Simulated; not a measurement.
BF$_{3}$ and related structures: several calculations on one system

## 1. Relaxation

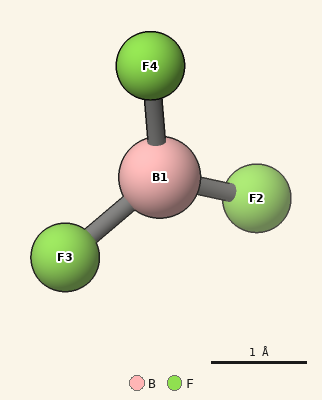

This is the input geometry for a relaxation of BF₃. Style: ball-and-stick. Shown at a tilt.

It is one of the separated products of a reaction.

Theory: RKS PBE0-D4/def2-TZVP.

Input
```yaml
crystal:
  periodic: [false, false, false]
  atoms:
    - {symbol: B, position_ang: [-0.712823, -1.234369, 0.170561]}
    - {symbol: F, position_ang: [-0.520758, -2.226216, -0.656934]}
    - {symbol: F, position_ang: [-0.535153, -1.372106, 1.458291]}
    - {symbol: F, position_ang: [-1.233169, -0.098836, -0.289394]}
basis:
  gaussian: {orbitals: def2-TZVP}
hamiltonian: {xc: pbe0, dispersion: d4}
relax: {f_tol: 0.005, max_steps: 200}
```

Run as
```bash
dft run in.yaml --threads 8 --pin off --events-out ev --progress --plain --max-ram 19148MiB
```

> What does the optimiser find from here?

After 1 accepted move (2 points after the start) the energy has fallen by 0.64 kcal/mol. Largest force component: 1.1 eV/Å at the start, 0.0049 eV/Å at the end. The line search rejected the trial step at point 1 of the run, counted from 0. B1 moves most after the best rigid fit: 0.038 Å. By element the largest moves are B 0.038 Å, F 0.014 Å. Near-neighbour distances that change, for instance: B1–F4 1.331 → 1.311 Å, B1–F2 1.306 → 1.311 Å.

The structure at the end:

```xyz
4

B    -0.7505   -1.2328    0.1707
F    -0.5083   -2.2245   -0.6519
F    -0.5223   -1.3752    1.4539
F    -1.2208   -0.0990   -0.2902
```

## 2. Relaxation

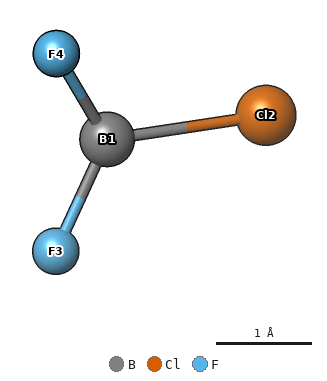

Starting structure of BClF2. A ball-and-stick model, seen at a tilt.

Theory: RKS PBE0-D4/def2-TZVP.

Input file:
```yaml
crystal:
  periodic: [false, false, false]
  atoms:
    - {symbol: B, position_ang: [0.028026, -1.300633, 0.200636]}
    - {symbol: Cl, position_ang: [1.582974, -0.629088, -0.354212]}
    - {symbol: F, position_ang: [-0.560985, -2.205366, -0.531327]}
    - {symbol: F, position_ang: [-0.338803, -1.077719, 1.437021]}
basis:
  gaussian: {orbitals: def2-TZVP}
hamiltonian: {xc: pbe0, dispersion: d4}
relax: {f_tol: 0.005, max_steps: 200}
```

Run as
```bash
dft run in.yaml --threads 8 --pin off --events-out ev --progress --plain --max-ram 19148MiB
```

Predict the outcome.

Answer. After 3 accepted moves (4 points after the start) the energy has fallen by 2.03 kcal/mol. The largest force component goes from 1.7 to 0.0015 eV/Å. The line search rejected the trial step at point 1 of the run, counted from 0. The largest move after the best rigid fit is that of B1, 0.081 Å. By element the largest moves are B 0.081 Å, F 0.031 Å, Cl 0.025 Å. Among the contacts that change: B1–Cl2 1.782 → 1.740 Å, B1–F3 1.304 → 1.310 Å. Among the angles between lasting bonds that change: F3–B1–F4 121.4° → 119.0°, Cl2–B1–F4 118.3° → 120.5°. The run took 2.6 s on 8 threads of Arm Neoverse V2, on a shared host.

Step by step:

```csv
step,"E − E(0), kcal/mol","largest force component, eV/Å",note
0,0.00,1.6903,
1,2.41,1.6440,rejected
2,-1.55,0.8315,
3,-2.03,0.0235,
4,-2.03,0.0015,
```

Final geometry:

```xyz
4

B     0.0911   -1.3461    0.2223
Cl    1.5610   -0.6191   -0.3589
F    -0.5800   -2.1823   -0.5310
F    -0.3609   -1.0654    1.4198
```

After the run, drawn alike:

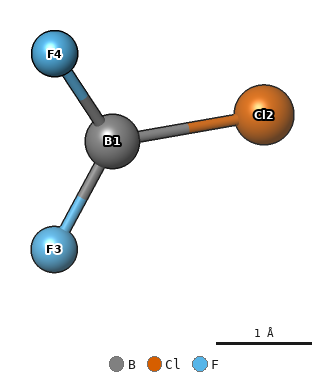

## 3. Reaction

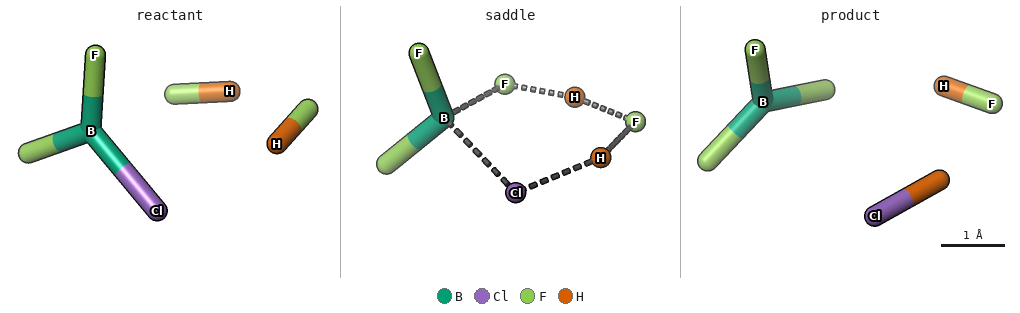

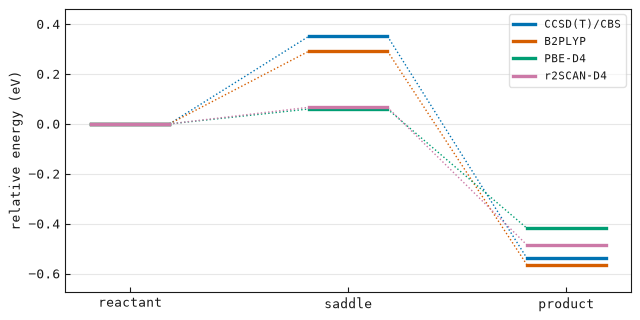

A reaction step of BH2ClF4, with its energy diagram. A stick model, seen from a free direction. Dashed sticks mark bonds that form or break.

Stationary points at PBE0-D4/def2-TZVP, single-point energies with CCSD(T)/CBS, B2PLYP, PBE-D4, r2SCAN-D4 (def2-TZVPP where no basis is named). The energies are electronic, without zero-point or thermal terms, and both ends are the minima reached downhill from the saddle, with any fragments still in contact. CCSD(T)/CBS stands for a frozen-core estimate: MP2 correlation extrapolated from def2-TZVPP and def2-QZVPP, CCSD(T) minus MP2 from the smaller set.

**What happens, and what does it cost?**

Counted by bonded pieces, the reactant holds BClF₂ + HF + HF and the product holds BF₃ + HCl + HF. From the reactant over the saddle to the product, bonds form: B–F (2.29 → 1.51 → 1.33 Å), Cl–H (2.22 → 1.64 → 1.29 Å), F–H (1.68 → 1.13 → 0.93 Å). Bonds break: B–Cl (1.78 → 1.98 → 2.98 Å), F–H (0.94 → 1.15 → 1.91 Å), F–H (0.94 → 1.08 → 1.94 Å). The saddle has one imaginary mode, 631i cm⁻¹. With CCSD(T)/CBS the barrier is 0.35 eV from the reactant and 0.89 eV from the product, and the product lies 0.54 eV below the reactant.

| level | barrier from the reactant (eV) | barrier from the product (eV) | the product less the reactant (eV) |
| --- | --- | --- | --- |
| CCSD(T)/CBS | 0.35 | 0.89 | −0.54 |
| B2PLYP | 0.29 | 0.86 | −0.57 |
| PBE-D4 | 0.06 | 0.48 | −0.42 |
| r2SCAN-D4 | 0.07 | 0.55 | −0.49 |

Against CCSD(T)/CBS, B2PLYP comes closest on the barrier from the reactant (−0.06 eV) and PBE-D4 misses most (−0.29 eV).

## 4. Reaction

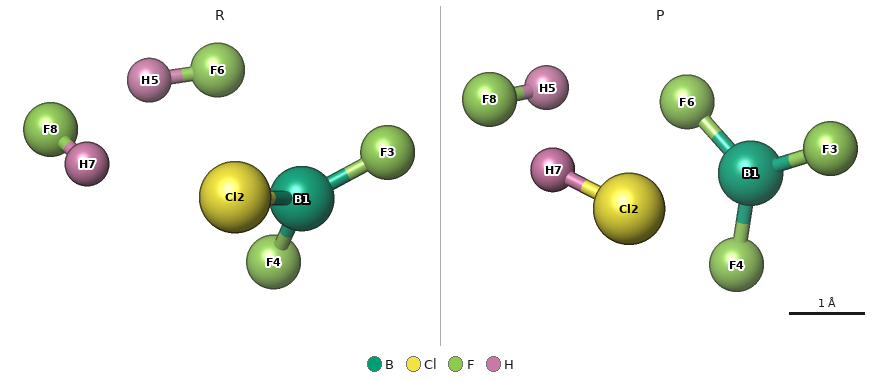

Reactant (R) and product (P) of one elementary step of BH2ClF4. Style: ball-and-stick. Shown from a free direction.

Stationary points at PBE0-D4/def2-TZVP, single-point energies with PBE0-D4, B2PLYP, PBE-QIDH, r2SCAN-D4 (def2-TZVPP where no basis is named). The energies are electronic, without zero-point or thermal terms, and both ends are the minima reached downhill from the saddle, with any fragments still in contact.

R:
```xyz
8

B     0.0238   -1.3029    0.1861
Cl    1.5800   -0.6307   -0.3644
F    -0.5698   -2.1973   -0.5547
F    -0.3398   -1.0925    1.4256
H    -0.8756    1.1953   -0.3471
F    -1.3117    0.3928   -0.5720
H     1.0718    1.4808    0.1051
F     0.4212    2.1544    0.1215
```

P:
```xyz
8

B    -0.7033   -1.2400    0.1696
Cl    2.0288   -0.1256   -0.2270
F    -0.5040   -2.2295   -0.6590
F    -0.5240   -1.3777    1.4571
H    -0.6440    1.7002   -0.1686
F    -1.2325   -0.1080   -0.2889
H     1.5308    1.0650   -0.1746
F     0.0480    2.3156   -0.1085
```

### Predict the saddle point between them and the barrier.

Counted by bonded pieces, R holds BClF₂ + HF + HF and P holds BF₃ + HCl + HF. From R over the saddle to P, bonds form: B1–F6 (2.29 → 1.51 → 1.33 Å), Cl2–H7 (2.22 → 1.64 → 1.29 Å), H5–F8 (1.68 → 1.13 → 0.93 Å). Bonds break: B1–Cl2 (1.78 → 1.98 → 2.98 Å), H5–F6 (0.94 → 1.15 → 1.91 Å), H7–F8 (0.94 → 1.08 → 1.94 Å). The saddle has one imaginary mode, 631i cm⁻¹. With PBE0-D4 the barrier is 3.3 kcal/mol from R and 14.3 kcal/mol from P, and P lies 11.0 kcal/mol below R.

```tsv
level	barrier from R (kcal/mol)	barrier from P (kcal/mol)	P less R (kcal/mol)
PBE0-D4	3.3	14.3	−11.0
B2PLYP	6.7	19.8	−13.0
PBE-QIDH	4.9	16.8	−11.9
r2SCAN-D4	1.5	12.7	−11.2
```

Saddle geometry:

```xyz
8

B    -0.2618   -1.0136    0.1564
Cl    1.5843   -0.3173   -0.0568
F    -0.4833   -1.9279   -0.7815
F    -0.4478   -1.3339    1.4343
H    -0.5529    1.1964   -0.2009
F    -1.1197    0.1950   -0.1539
H     1.0210    1.2193   -0.1653
F     0.2601    1.9820   -0.2322
```

The saddle point in the same view, with dashed sticks for the bonds that form or break:

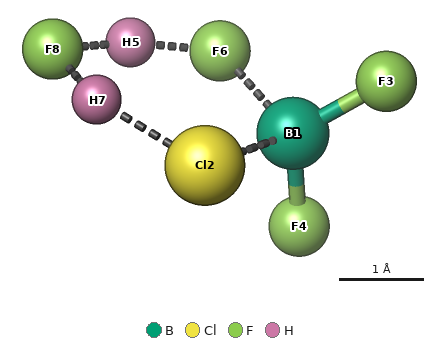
